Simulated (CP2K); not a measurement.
# PM3 run of BGeNH3F (SMILES [F][GeH]1[BH][NH]1)

What is the energy change on altering one bond length of BGeNH3F at PM3? 

The calculation is run with CP2K 2026.2.

### Step 1. The molecule

BGeNH3F: 7 atoms, total charge 0, spin state singlet. SMILES: `[F][GeH]1[BH][NH]1`. The shape comes from a force field and isn't a relaxed structure.

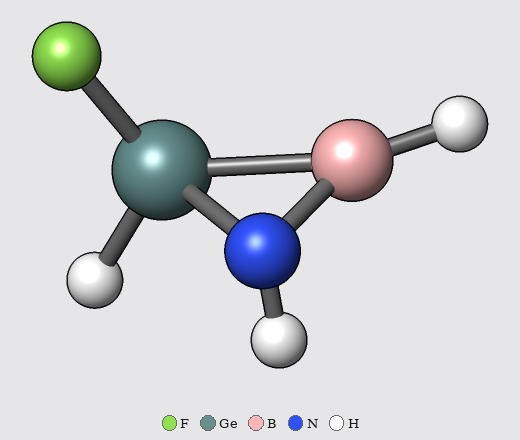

Viewed from a chosen angle; fluorine green, germanium teal, boron pink, nitrogen blue, hydrogen white.

### Step 2. Energy and forces at PM3

Contents of gas.inp:

```
&GLOBAL
    PROJECT gas
    RUN_TYPE ENERGY_FORCE
    PRINT_LEVEL MEDIUM
&END GLOBAL

&FORCE_EVAL
    METHOD QUICKSTEP
    &DFT
        &QS
            METHOD PM3
            EPS_DEFAULT 1.0E-10
            &SE
                &COULOMB
                    CUTOFF [angstrom] 50
                    RC_RANGE [angstrom] 0
                &END COULOMB
                &EXCHANGE
                    CUTOFF [angstrom] 50
                    RC_RANGE [angstrom] 0
                &END EXCHANGE
            &END SE
        &END QS
        &POISSON
            PERIODIC NONE
            POISSON_SOLVER ANALYTIC
        &END POISSON
        &SCF
            SCF_GUESS ATOMIC
            EPS_SCF 1.0E-06
            MAX_SCF 100
            ADDED_MOS 8
            &DIAGONALIZATION
                ALGORITHM STANDARD
            &END DIAGONALIZATION
            &MIXING
                METHOD DIRECT_P_MIXING
                ALPHA 0.4
            &END MIXING
        &END SCF
        ! extra output
        &PRINT
            &MOMENTS
                PERIODIC F
                REFERENCE COM
                MAX_MOMENT 1
            &END MOMENTS
            &MO ON
                ENERGIES T
                OCCUPATION_NUMBERS T
                NDIGITS 6
                &EACH
                    QS_SCF 0
                &END EACH
                ADD_LAST NUMERIC
            &END MO
            &HIRSHFELD OFF
            &END HIRSHFELD
        &END PRINT
    &END DFT
    &SUBSYS
        &CELL
            ABC 19.3 18.3 20.1
            PERIODIC NONE
        &END CELL
        &COORD
            F      7.994250     8.013550     9.542000
            Ge     8.938150     9.495650     9.397200
            B     10.204750     9.817850    11.009100
            N     10.734350     9.073850     9.770000
            H      8.970550    10.224750     8.014700
            H     10.476650    10.286450    12.085300
            H     11.305750     9.712750     9.240100
        &END COORD
    &END SUBSYS
    &PRINT
        &FORCES ON
        &END FORCES
    &END PRINT
&END FORCE_EVAL
```

Command:

```sh
$ OMP_NUM_THREADS=1 cp2k.psmp -i gas.inp -o gas.out
```

Output:

```text
CP2K| version string:                                       CP2K version 2026.2
 CP2K| Input file name                                                   gas.inp

 GLOBAL| Basis set file name                                           BASIS_SET
 GLOBAL| Potential file name                                           POTENTIAL
 GLOBAL| Coordinate file name                                      __STD_INPUT__
 GLOBAL| Method name                                                        CP2K
 GLOBAL| Project name                                                        gas
 GLOBAL| Run type                                                   ENERGY_FORCE
 GLOBAL| FFT library                                                       FFTW3
 GLOBAL| Diagonalization library                                       ScaLAPACK
 GLOBAL| Global print level                                               MEDIUM
 GLOBAL| Total number of message passing processes                             1
 GLOBAL| Number of threads for this process                                    1
 GLOBAL| CPU model name                                                  UNKNOWN

 CELL| Volume [angstrom^3]:                                          7099.119000
 CELL| Vector a [angstrom]:      19.300     0.000     0.000   |a| =    19.300000
 CELL| Vector b [angstrom]:       0.000    18.300     0.000   |b| =    18.300000
 CELL| Vector c [angstrom]:       0.000     0.000    20.100   |c| =    20.100000
 CELL| Angle (b,c), alpha [degree]:                                    90.000000
 CELL| Angle (a,c), beta  [degree]:                                    90.000000
 CELL| Angle (a,b), gamma [degree]:                                    90.000000
 CELL| Numerically orthorhombic:                                             YES
 CELL| Periodicity                                                          NONE

 GENERATE|  Preliminary Number of Bonds generated:                             0
 GENERATE|  Achieved consistency in connectivity generation.

                                   2008 - 2015

 SEMIEMPIRICAL|                             Coulomb Integral cutoff/taper values
 SEMIEMPIRICAL| Cutoff [a.u.]                                             94.486
 SEMIEMPIRICAL| Taper  [a.u.]                                             94.486
 SEMIEMPIRICAL| Range  [a.u.]                                              0.000

 SEMIEMPIRICAL|                            Exchange Integral cutoff/taper values
 SEMIEMPIRICAL| Cutoff [a.u.]                                             94.486
 SEMIEMPIRICAL| Taper  [a.u.]                                             94.486
 SEMIEMPIRICAL| Range  [a.u.]                                              0.000

 ATOMIC KIND INFORMATION

  1. Atomic kind: F                                     Number of atoms:       1

     Orbital Basis Set                                           Fluorine_STO-6G

       Number of orbital shell sets:                                           2
       Number of orbital shells:                                               2
       Number of primitive Cartesian functions:                               12
       Number of Cartesian basis functions:                                    4
       Number of spherical basis functions:                                    4
       Norm type:                                                              2

     AE Potential information for                                       Fluorine
       Gaussian exponent of the core charge distribution:               3.858025
       Electronic configuration (s p d ...):                       2   5   0   0

  2. Atomic kind: Ge                                    Number of atoms:       1

     Orbital Basis Set                                          Germanium_STO-6G

       Number of orbital shell sets:                                           2
       Number of orbital shells:                                               2
       Number of primitive Cartesian functions:                               12
       Number of Cartesian basis functions:                                    4
       Number of spherical basis functions:                                    4
       Norm type:                                                              2

     AE Potential information for                                      Germanium
       Gaussian exponent of the core charge distribution:               1.343725
       Electronic configuration (s p d ...):                       2   2   0   0

  3. Atomic kind: B                                     Number of atoms:       1

     Orbital Basis Set                                              Boron_STO-6G

       Number of orbital shell sets:                                           2
       Number of orbital shells:                                               2
       Number of primitive Cartesian functions:                               12
       Number of Cartesian basis functions:                                    4
       Number of spherical basis functions:                                    4
       Norm type:                                                              2

     AE Potential information for                                          Boron
       Gaussian exponent of the core charge distribution:               2.974420
       Electronic configuration (s p d ...):                       2   1   0   0

  4. Atomic kind: N                                     Number of atoms:       1

     Orbital Basis Set                                           Nitrogen_STO-6G

       Number of orbital shell sets:                                           2
       Number of orbital shells:                                               2
       Number of primitive Cartesian functions:                               12
       Number of Cartesian basis functions:                                    4
       Number of spherical basis functions:                                    4
       Norm type:                                                              2

     AE Potential information for                                       Nitrogen
       Gaussian exponent of the core charge distribution:               3.555556
       Electronic configuration (s p d ...):                       2   3   0   0

  5. Atomic kind: H                                     Number of atoms:       3

     Orbital Basis Set                                           Hydrogen_STO-6G

       Number of orbital shell sets:                                           1
       Number of orbital shells:                                               1
       Number of primitive Cartesian functions:                                6
       Number of Cartesian basis functions:                                    1
       Number of spherical basis functions:                                    1
       Norm type:                                                              2

     AE Potential information for                                       Hydrogen
       Gaussian exponent of the core charge distribution:              12.500000
       Electronic configuration (s p d ...):                       1   0   0   0

 MOLECULE KIND INFORMATION

 All atoms are their own molecule, skipping detailed information

 TOTAL NUMBERS AND MAXIMUM NUMBERS

  Total number of            - Atomic kinds:                                   5
                             - Atoms:                                          7
                             - Shell sets:                                    11
                             - Shells:                                        11
                             - Primitive Cartesian functions:                 66
                             - Cartesian basis functions:                     19
                             - Spherical basis functions:                     19

  Maximum angular momentum of the orbital basis functions:                     1

 MODULE QUICKSTEP: ATOMIC COORDINATES IN ANGSTROM

   Atom Kind Element         X             Y             Z       Z(eff)     Mass
      1    1 F     9      7.994250      8.013550      9.542000   7.0000  18.9984
      2    2 Ge   32      8.938150      9.495650      9.397200   4.0000  72.6400
      3    3 B     5     10.204750      9.817850     11.009100   3.0000  10.8110
      4    4 N     7     10.734350      9.073850      9.770000   5.0000  14.0067
      5    5 H     1      8.970550     10.224750      8.014700   1.0000   1.0079
      6    5 H     1     10.476650     10.286450     12.085300   1.0000   1.0079
      7    5 H     1     11.305750      9.712750      9.240100   1.0000   1.0079

 SCF PARAMETERS         Density guess:                                    ATOMIC
                        --------------------------------------------------------
                        max_scf:                                             100
                        max_scf_history:                                       0
                        max_diis:                                              4
                        --------------------------------------------------------
                        eps_scf:                                        1.00E-06
                        eps_scf_history:                                0.00E+00
                        eps_diis:                                       1.00E-01
                        eps_eigval:                                     1.00E-05
                        --------------------------------------------------------
                        level_shift [a.u.]:                             0.000000
                        added MOs                                         8    0
                        --------------------------------------------------------
                        Mixing method:                           DIRECT_P_MIXING
                        --------------------------------------------------------
                        No outer SCF

 PW_GRID| Information for grid number                                          1
 PW_GRID| Cutoff [a.u.]                                                      1.0
 PW_GRID| spherical cutoff:                                                   NO
 PW_GRID|   Bounds   1             -9       8                Points:          18
 PW_GRID|   Bounds   2             -7       7                Points:          15
 PW_GRID|   Bounds   3             -9       8                Points:          18
 PW_GRID| Volume element (a.u.^3)   9.857         Volume (a.u.^3)     47907.2303
 PW_GRID| Grid span                                                    FULLSPACE

 POISSON| Solver                                                        ANALYTIC
 POISSON| Periodicity                                                       NONE

 Extrapolation method: initial_guess

 Number of electrons:                                                         22
 Number of occupied orbitals:                                                 11
 Number of molecular orbitals:                                                19

 Number of orbital functions:                                                 19
 Number of independent orbital functions:                                     19

 SCF WAVEFUNCTION OPTIMIZATION

  Step     Update method      Time    Convergence         Total energy    Change
  ------------------------------------------------------------------------------
     1 P_Mix/Diag. 0.40E+00    0.0     0.66553190       -25.4908612782 -2.55E+01
     2 P_Mix/Diag. 0.40E+00    0.0     0.42345203       -26.6947767858 -1.20E+00
     3 P_Mix/Diag. 0.40E+00    0.0     0.26455918       -27.5778081002 -8.83E-01
     4 P_Mix/Diag. 0.40E+00    0.0     0.16385368       -28.1725644001 -5.95E-01
     5 P_Mix/Diag. 0.40E+00    0.0     0.10097777       -28.5554218999 -3.83E-01
     6 P_Mix/Diag. 0.40E+00    0.0     0.06200167       -28.7956150708 -2.40E-01
     7 DIIS/Diag.  0.57E-02    0.0     0.06556514       -28.9440380226 -1.48E-01
     8 DIIS/Diag.  0.18E-02    0.0     0.01295488       -29.1755347930 -2.31E-01
     9 DIIS/Diag.  0.37E-02    0.0     0.01833075       -29.1752910667  2.44E-04
    10 DIIS/Diag.  0.17E-02    0.0     0.01679730       -29.1755642068 -2.73E-04
    11 DIIS/Diag.  0.83E-03    0.0     0.00516770       -29.1756429814 -7.88E-05
    12 DIIS/Diag.  0.52E-03    0.0     0.00475709       -29.1756542335 -1.13E-05
    13 DIIS/Diag.  0.36E-03    0.0     0.00587936       -29.1756597020 -5.47E-06
    14 DIIS/Diag.  0.96E-04    0.0     0.00189210       -29.1756630484 -3.35E-06
    15 DIIS/Diag.  0.48E-04    0.0     0.00026482       -29.1756634384 -3.90E-07
    16 DIIS/Diag.  0.26E-04    0.0     0.00014219       -29.1756634880 -4.96E-08
    17 DIIS/Diag.  0.14E-04    0.0     0.00016993       -29.1756635043 -1.63E-08
    18 DIIS/Diag.  0.62E-05    0.0     0.00002620       -29.1756635091 -4.83E-09
    19 DIIS/Diag.  0.41E-05    0.0     0.00002933       -29.1756635099 -7.87E-10
    20 DIIS/Diag.  0.24E-05    0.0     0.00002565       -29.1756635106 -7.19E-10
    21 DIIS/Diag.  0.12E-05    0.0     0.00001395       -29.1756635109 -2.80E-10
    22 DIIS/Diag.  0.10E-05    0.0     0.00001325       -29.1756635110 -1.02E-10
    23 DIIS/Diag.  0.64E-06    0.0     0.00000309       -29.1756635110 -4.63E-11
    24 DIIS/Diag.  0.30E-06    0.0     0.00000111       -29.1756635110 -6.32E-12
    25 DIIS/Diag.  0.28E-06    0.0     0.00000039       -29.1756635110 -7.28E-13

  *** SCF run converged in    25 steps ***

  Core-core repulsion energy [eV]:                            986.77669871371722
  Core Hamiltonian energy [eV]:                             -1321.62481895915880
  Two-electron integral energy [eV]:                         -918.12411764688227
  Electronic energy [eV]:                                   -1780.68687778260005

  Total energy [eV]:                                         -793.91017906888283

  Atomic reference energy [eV]:                               792.73929699619782
  Heat of formation [kcal/mol]:                               -27.00118418196288

 MO| EIGENVALUES AND OCCUPATION NUMBERS
 MO|
 MO|  Index      Eigenvalue [a.u.]        Eigenvalue [eV]             Occupation
 MO|      1              -1.030573             -28.043321               2.000000
 MO|      2              -0.736907             -20.052265               2.000000
 MO|      3              -0.612760             -16.674037               2.000000
 MO|      4              -0.588460             -16.012801               2.000000
 MO|      5              -0.575374             -15.656730               2.000000
 MO|      6              -0.554057             -15.076649               2.000000
 MO|      7              -0.539482             -14.680057               2.000000
 MO|      8              -0.492398             -13.398831               2.000000
 MO|      9              -0.456047             -12.409672               2.000000
 MO|     10              -0.418349             -11.383846               2.000000
 MO|     11              -0.339947              -9.250417               2.000000
 MO|     12              -0.051971              -1.414216               0.000000
 MO|     13              -0.020061              -0.545896               0.000000
 MO|     14              -0.016162              -0.439804               0.000000
 MO|     15               0.022250               0.605466               0.000000
 MO|     16               0.061692               1.678731               0.000000
 MO|     17               0.089327               2.430700               0.000000
 MO|     18               0.114188               3.107211               0.000000
 MO|     19               0.144333               3.927496               0.000000
 MO| Sum:                                                              22.000000
 MO| E(Fermi):           -0.339947 a.u.         -9.250417 eV
 MO| Band gap:            0.287975 a.u.          7.836201 eV

 POPULATION ANALYSIS

  # Atom   Element   Kind        Atomic population                    Net charge
       1      F         1                 7.315870                     -0.315870
       2      Ge        2                 3.658886                      0.341114
       3      B         3                 2.562630                      0.437370
       4      N         4                 5.292642                     -0.292642
       5      H         5                 1.142003                     -0.142003
       6      H         5                 1.123585                     -0.123585
       7      H         5                 0.904383                      0.095617
 # Total charge                          22.000000                     -0.000000

 SE_DIPOLE| Dipole type                                             non-periodic
 SE_DIPOLE| Moment [a.u.]          -0.67190527      -1.20357936      -0.31865478
 SE_DIPOLE| Moment [Debye]         -1.70781268      -3.05919330      -0.80993957
 SE_DIPOLE| Derivative [a.u.]       0.00000000       0.00000000       0.00000000

 ENERGY| Total FORCE_EVAL ( QS ) energy [hartree]            -29.175663511049684

 FORCES| Atomic forces [hartree/bohr]
 FORCES|   Atom     x               y               z               |f|
 FORCES|      1  8.57193384E-03  2.35477244E-02 -1.72221906E-03   2.51185074E-02
 FORCES|      2 -7.89063408E-03 -2.34833998E-02 -1.98042068E-02   3.17165380E-02
 FORCES|      3  2.23821625E-03 -2.12727677E-02 -4.18186307E-02   4.69716737E-02
 FORCES|      4 -3.39101928E-03  4.51686004E-02  4.28903134E-02   6.23801287E-02
 FORCES|      5 -1.07862881E-02 -3.15404178E-03  2.39704607E-02   2.64740435E-02
 FORCES|      6  3.61488352E-03 -4.22454594E-03 -1.06896156E-02   1.20491515E-02
 FORCES|      7  7.64290790E-03 -1.65815695E-02  7.17389805E-03   1.96170156E-02
 FORCES| Sum    -1.38777878E-16  1.38777878E-16 -3.05311332E-16
 FORCES| Total atomic force                                       3.62951248E-16

 MEMORY| Estimated peak process memory [MiB]                                 138

 -------------------------------------------------------------------------------
 ----                             MULTIGRID INFO                            ----
 -------------------------------------------------------------------------------
 total grid count     :          2970              cutoff [a.u.]            1.00

 -------------------------------------------------------------------------------
 -                                                                             -
 -                                T I M I N G                                  -
 -                                                                             -
 -------------------------------------------------------------------------------
 SUBROUTINE                       CALLS  ASD         SELF TIME        TOTAL TIME
                                MAXIMUM       AVERAGE  MAXIMUM  AVERAGE  MAXIMUM
 CP2K                                 1  1.0    0.002    0.002    0.033    0.033
 qs_forces                            1  2.0    0.000    0.000    0.026    0.026
 qs_energies                          1  3.0    0.000    0.000    0.025    0.025
 scf_env_do_scf                       1  4.0    0.000    0.000    0.024    0.024
 scf_env_do_scf_inner_loop           25  5.0    0.001    0.001    0.024    0.024
 qs_scf_new_mos                      25  6.0    0.000    0.000    0.017    0.017
 calculate_dm_sparse                 25  7.0    0.000    0.000    0.011    0.011
 cp_dbcsr_plus_fm_fm_t               25  8.0    0.000    0.000    0.011    0.011
 dbcsr_multiply_generic              25  9.0    0.001    0.001    0.008    0.008
 rebuild_ks_matrix                   26  6.9    0.000    0.000    0.005    0.005
 build_se_fock_matrix                26  7.9    0.000    0.000    0.005    0.005
 qs_ks_update_qs_env                 25  6.0    0.000    0.000    0.005    0.005
 make_m2s                            50 10.0    0.000    0.000    0.004    0.004
 build_fock_matrix_coulomb           26  8.9    0.001    0.001    0.004    0.004
 qs_init_subsys                       1  2.0    0.000    0.000    0.003    0.003
 -------------------------------------------------------------------------------

 -------------------------------------------------------------------------------
```

It took 0.22 s on 1 thread of Arm Neoverse V2, shared host.

(Part 1 of 2 ends here.)
